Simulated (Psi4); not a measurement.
## SiH2O2F: single-point calculation

System: SiH2O2F, multiplicity 2, SMILES O[Si](O)F.
Method: HF/cc-pVTZ, UHF (Psi4 1.11).

The geometry comes from this level: PBE0-D4/def2-TZVP.

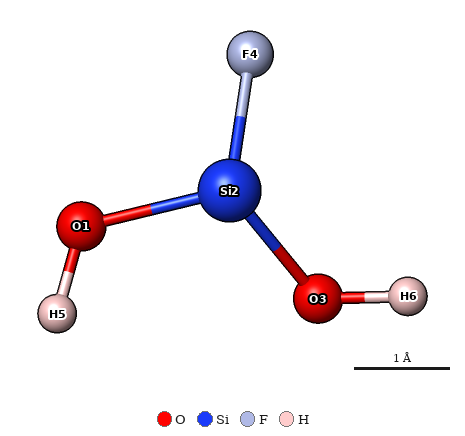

The input geometry (ball-and-stick view, seen on its broad side; atoms are numbered from 1 in the order of the input).

## The input (input.inp)
```
memory 1600 mb

molecule {
  0 2
  O     -0.887300     1.032000    -0.626300
  Si     0.382900     0.026200    -0.446500
  O      0.346300    -0.560700     1.083400
  F      0.159400    -1.133900    -1.516300
  H     -1.051600     1.658800     0.081100
  H      1.092300    -1.086600     1.378500
  symmetry c1
}

set basis cc-pVTZ
set reference uhf
set puream true
set scf_type df
set d_convergence 1e-10
set e_convergence 1e-10
set maxiter 100

energy_value, wavefunction = energy('scf', return_wfn=True)
```

Launched with:
```bash
psi4 -i input.inp -o input.out -n 1
```

## What the program printed
```
Psi4 1.11 release

   => Loading Basis Set <=

    Name: CC-PVTZ
    Role: ORBITAL
    Keyword: BASIS

         ---------------------------------------------------------
                                   SCF
                              UHF Reference
                        1 Threads,   1525 MiB Core
         ---------------------------------------------------------

  ==> Geometry <==

    Molecular point group: c1
    Full point group: C1

    Geometry (in Angstrom), charge = 0, multiplicity = 2:

       Center              X                  Y                   Z               Mass
    ------------   -----------------  -----------------  -----------------  -----------------
         O           -0.950629576071     1.188755820101    -0.224764377859    15.994914619570
         SI           0.319570423929     0.182955820101    -0.044964377859    27.976926534650
         O            0.282970423929    -0.403944179899     1.484935622141    15.994914619570
         F            0.096070423929    -0.977144179899    -1.114764377859    18.998403162730
         H           -1.114929576071     1.815555820101     0.482635622141     1.007825032230
         H            1.028970423929    -0.929844179899     1.780035622141     1.007825032230

  Running in c1 symmetry.

  Rotational constants: A =      0.24984  B =      0.23666  C =      0.13297 [cm^-1]
  Rotational constants: A =   7489.92186  B =   7094.76714  C =   3986.38604 [MHz]
  Nuclear repulsion =  177.531812318365184

  Charge       = 0
  Multiplicity = 2
  Electrons    = 41
  Nalpha       = 21
  Nbeta        = 20

  ==> Algorithm <==

  SCF Algorithm Type is DF.
  DIIS enabled.
  MOM disabled.
  Fractional occupation disabled.
  Guess Type is SAD.
  Energy threshold   = 1.00e-10
  Density threshold  = 1.00e-10
  Integral threshold = 1.00e-12

  ==> Primary Basis <==

  Basis Set: CC-PVTZ
    Blend: CC-PVTZ
    Number of shells: 54
    Number of basis functions: 152
    Number of Cartesian functions: 174
    Spherical Harmonics?: true
    Max angular momentum: 3

   => Loading Basis Set <=

    Name: (CC-PVTZ AUX)
    Role: JKFIT
    Keyword: DF_BASIS_SCF

  ==> Integral Setup <==

  DFHelper Memory: AOs need 0.077 GiB; user supplied 1.118 GiB.
  SCF_SUBTYPE=INCORE selected. In-core MEM_DF algorithm will be used.
  Using in-core AOs.

  ==> MemDFJK: Density-Fitted J/K Matrices <==

    J tasked:                   Yes
    K tasked:                   Yes
    wK tasked:                   No
    Memory [MiB]:              1144
    Algorithm:                 Core
    Schwarz Cutoff:           1E-12
    Mask sparsity (%):       1.6880
    Fitting Condition:        1E-10

   => Auxiliary Basis Set <=

  Basis Set: (CC-PVTZ AUX)
    Blend: CC-PVTZ-JKFIT
    Number of shells: 132
    Number of basis functions: 418
    Number of Cartesian functions: 503
    Spherical Harmonics?: true
    Max angular momentum: 4

  Minimum eigenvalue in the overlap matrix is 1.9529164540E-03.
  Reciprocal condition number of the overlap matrix is 3.8187160241E-04.
    Using symmetric orthogonalization.

  ==> Pre-Iterations <==

  SCF Guess: Superposition of Atomic Densities via on-the-fly atomic UHF (no occupation information).

   -------------------------
    Irrep   Nso     Nmo
   -------------------------
     A        152     152
   -------------------------
    Total     152     152
   -------------------------

  ==> Iterations <==

                           Total Energy        Delta E     RMS |[F,P]|

   @DF-UHF iter SAD:  -538.38414168307247   -5.38384e+02   0.00000e+00
   @DF-UHF iter   1:  -539.33971372639996   -9.55572e-01   4.38729e-03 ADIIS/DIIS
   @DF-UHF iter   2:  -539.44954395697914   -1.09830e-01   2.87562e-03 ADIIS/DIIS
   @DF-UHF iter   3:  -539.50741223410444   -5.78683e-02   2.58585e-04 ADIIS/DIIS
   @DF-UHF iter   4:  -539.50898915927712   -1.57693e-03   6.99627e-05 DIIS
   @DF-UHF iter   5:  -539.50911805258306   -1.28893e-04   2.72933e-05 DIIS
   @DF-UHF iter   6:  -539.50913568039732   -1.76278e-05   1.12987e-05 DIIS
   @DF-UHF iter   7:  -539.50913895323049   -3.27283e-06   3.78478e-06 DIIS
   @DF-UHF iter   8:  -539.50913951720361   -5.63973e-07   1.38564e-06 DIIS
   @DF-UHF iter   9:  -539.50913959336833   -7.61647e-08   4.49126e-07 DIIS
   @DF-UHF iter  10:  -539.50913960001697   -6.64863e-09   1.75419e-07 DIIS
   @DF-UHF iter  11:  -539.50913960071102   -6.94058e-10   7.84602e-08 DIIS
   @DF-UHF iter  12:  -539.50913960086132   -1.50294e-10   2.44981e-08 DIIS
   @DF-UHF iter  13:  -539.50913960088144   -2.01226e-11   7.46642e-09 DIIS
   @DF-UHF iter  14:  -539.50913960088508   -3.63798e-12   2.45470e-09 DIIS
   @DF-UHF iter  15:  -539.50913960088542   -3.41061e-13   9.41499e-10 DIIS
   @DF-UHF iter  16:  -539.50913960088531    1.13687e-13   4.37323e-10 DIIS
   @DF-UHF iter  17:  -539.50913960088553   -2.27374e-13   1.88277e-10 DIIS
   @DF-UHF iter  18:  -539.50913960088565   -1.13687e-13   7.96192e-11 DIIS
  Energy and wave function converged.

  ==> Post-Iterations <==

   @Spin Contamination Metric:   3.201096977E-03
   @S^2 Expected:                7.500000000E-01
   @S^2 Observed:                7.532010970E-01
   @S   Expected:                5.000000000E-01
   @S   Observed:                5.000000000E-01

    Orbital Energies [Eh]
    ---------------------

    Alpha Occupied:

       1A    -68.855128     2A    -26.286127     3A    -20.580009
       4A    -20.574090     5A     -6.194818     6A     -4.305392
       7A     -4.299114     8A     -4.298472     9A     -1.592521
      10A     -1.378711    11A     -1.355536    12A     -0.799241
      13A     -0.731562    14A     -0.713226    15A     -0.670277
      16A     -0.653390    17A     -0.606897    18A     -0.583246
      19A     -0.546741    20A     -0.540881    21A     -0.363843

    Alpha Virtual:

      22A      0.138166    23A      0.146937    24A      0.183051
      25A      0.210153    26A      0.257653    27A      0.322795
      28A      0.395875    29A      0.404115    30A      0.426715
      31A      0.473265    32A      0.498401    33A      0.522449
      34A      0.563886    35A      0.613312    36A      0.680503
      37A      0.692179    38A      0.765221    39A      0.797149
      40A      0.809478    41A      0.823858    42A      0.849749
      43A      0.913169    44A      0.940525    45A      0.953591
      46A      1.021469    47A      1.056935    48A      1.073640
      49A      1.107013    50A      1.116287    51A      1.190231
      52A      1.232609    53A      1.253742    54A      1.266787
      55A      1.285605    56A      1.319518    57A      1.338407
      58A      1.358950    59A      1.396163    60A      1.455779
      61A      1.527923    62A      1.547926    63A      1.563451
      64A      1.671102    65A      1.717793    66A      1.770599
      67A      1.930816    68A      2.056542    69A      2.074564
      70A      2.126535    71A      2.202334    72A      2.211980
      73A      2.264330    74A      2.350864    75A      2.374540
      76A      2.426815    77A      2.492993    78A      2.545307
      79A      2.576245    80A      2.618434    81A      2.795859
      82A      2.837014    83A      2.944139    84A      2.954916
      85A      3.069277    86A      3.115306    87A      3.149285
      88A      3.522822    89A      3.532042    90A      3.544425
      91A      3.566232    92A      3.805509    93A      3.858303
      94A      3.879870    95A      4.078913    96A      4.094821
      97A      4.097346    98A      4.116383    99A      4.168336
     100A      4.184819   101A      4.399117   102A      4.401568
     103A      4.515039   104A      4.540853   105A      4.767014
     106A      4.879397   107A      4.971776   108A      5.059386
     109A      5.222729   110A      5.248095   111A      5.332193
     112A      5.456125   113A      5.603554   114A      5.631806
     115A      5.644278   116A      5.700828   117A      5.798136
     118A      5.876435   119A      5.896103   120A      5.918158
     121A      5.961016   122A      6.911678   123A      6.924224
     124A      6.993859   125A      7.016307   126A      7.024351
     127A      7.039637   128A      7.055384   129A      7.064827
     130A      7.107554   131A      7.130584   132A      7.152700
     133A      7.179050   134A      7.394459   135A      7.403465
     136A      7.410154   137A      7.420554   138A      7.441300
     139A      7.453562   140A      7.461991   141A      7.529077
     142A      7.559911   143A      7.713214   144A      7.792926
     145A      8.946345   146A      8.971919   147A      9.216658
     148A      9.262254   149A      9.360458   150A     11.646810
     151A     11.782489   152A     11.795119

    Beta Occupied:

       1A    -68.849062     2A    -26.282493     3A    -20.575245
       4A    -20.569828     5A     -6.184564     6A     -4.295355
       7A     -4.294826     8A     -4.286754     9A     -1.581707
      10A     -1.365126    11A     -1.342352    12A     -0.783952
      13A     -0.724642    14A     -0.698219    15A     -0.655574
      16A     -0.647368    17A     -0.576968    18A     -0.567284
      19A     -0.538686    20A     -0.525836

    Beta Virtual:

      21A      0.061541    22A      0.152399    23A      0.158730
      24A      0.214466    25A      0.236897    26A      0.269766
      27A      0.379894    28A      0.423170    29A      0.425255
      30A      0.436295    31A      0.484839    32A      0.511600
      33A      0.545115    34A      0.581604    35A      0.629143
      36A      0.691013    37A      0.703975    38A      0.770102
      39A      0.800812    40A      0.814728    41A      0.832430
      42A      0.855848    43A      0.924837    44A      0.948904
      45A      0.958637    46A      1.028053    47A      1.060962
      48A      1.080537    49A      1.115125    50A      1.120262
      51A      1.215678    52A      1.245484    53A      1.273214
      54A      1.278227    55A      1.294526    56A      1.331951
      57A      1.363794    58A      1.367608    59A      1.422360
      60A      1.463777    61A      1.533584    62A      1.551845
      63A      1.568783    64A      1.677177    65A      1.725979
      66A      1.780911    67A      1.938729    68A      2.062289
      69A      2.079408    70A      2.136992    71A      2.206605
      72A      2.218950    73A      2.272423    74A      2.356763
      75A      2.380885    76A      2.437076    77A      2.501721
      78A      2.550360    79A      2.592021    80A      2.624361
      81A      2.801210    82A      2.843051    83A      2.949689
      84A      2.960785    85A      3.072032    86A      3.118027
      87A      3.153369    88A      3.524022    89A      3.532413
      90A      3.545223    91A      3.567010    92A      3.809682
      93A      3.859305    94A      3.881733    95A      4.081050
      96A      4.095534    97A      4.099621    98A      4.118216
      99A      4.169593   100A      4.185583   101A      4.400574
     102A      4.403572   103A      4.518099   104A      4.543839
     105A      4.772098   106A      4.882223   107A      4.974630
     108A      5.064330   109A      5.227900   110A      5.249894
     111A      5.337683   112A      5.459661   113A      5.608331
     114A      5.636256   115A      5.648812   116A      5.705295
     117A      5.803882   118A      5.879691   119A      5.899594
     120A      5.921965   121A      5.965061   122A      6.916701
     123A      6.929090   124A      6.997337   125A      7.019378
     126A      7.028714   127A      7.044283   128A      7.059954
     129A      7.070656   130A      7.111515   131A      7.134710
     132A      7.156724   133A      7.183697   134A      7.397068
     135A      7.404714   136A      7.411613   137A      7.423252
     138A      7.444527   139A      7.456680   140A      7.464905
     141A      7.533144   142A      7.563548   143A      7.717136
     144A      7.796019   145A      8.949749   146A      8.975570
     147A      9.222725   148A      9.266209   149A      9.367037
     150A     11.649976   151A     11.786086   152A     11.798356

    Final Occupation by Irrep:
              A
    DOCC [    20 ]
    SOCC [     1 ]
    NA   [    21 ]
    NB   [    20 ]

  @DF-UHF Final Energy:  -539.50913960088565

   => Energetics <=

    Nuclear Repulsion Energy =            177.5318123183651835
    One-Electron Energy =               -1102.8068402446665459
    Two-Electron Energy =                 385.7658883254158013
    Total Energy =                       -539.5091396008856464

  UHF NO Occupations:
  HONO-2 :   19  A 1.9996656
  HONO-1 :   20  A 1.9990037
  HONO-0 :   21  A 1.0000000
  LUNO+0 :   22  A 0.0009963
  LUNO+1 :   23  A 0.0003344
  LUNO+2 :   24  A 0.0001562
  LUNO+3 :   25  A 0.0000323

Computation Completed

Properties will be evaluated at   0.000000,   0.000000,   0.000000 [a0]

Properties computed using the SCF density matrix

 Multipole Moments:

 ------------------------------------------------------------------------------------
     Multipole            Electronic (a.u.)      Nuclear  (a.u.)        Total (a.u.)
 ------------------------------------------------------------------------------------

 L = 1.  Multiply by 2.5417464519 to convert [e a0] to [Debye]
 Dipole X            :          0.8233216           -0.1674536            0.6558680
 Dipole Y            :         -1.3837267            1.7598804            0.3761537
 Dipole Z            :         -2.3672455            3.1778778            0.8106323
 Magnitude           :                                                    1.1085031

 ------------------------------------------------------------------------------------

	total time  =          5 seconds =       0.08 minutes

    Psi4 run time: 0:00:04.55
```

## Results in brief

| quantity | value |
| --- | --- |
| outcome | converged |
| total energy | −539.509140 hartree |
| basis functions | 152 |
| ⟨S²⟩ | 0.753 |
| dipole moment | 2.82 D |
| hardware | 1 thread of AMD EPYC (Zen 3), 24 GiB of memory available, shared host |
| wall time | 6 s |
| peak memory | 0.36 GiB |
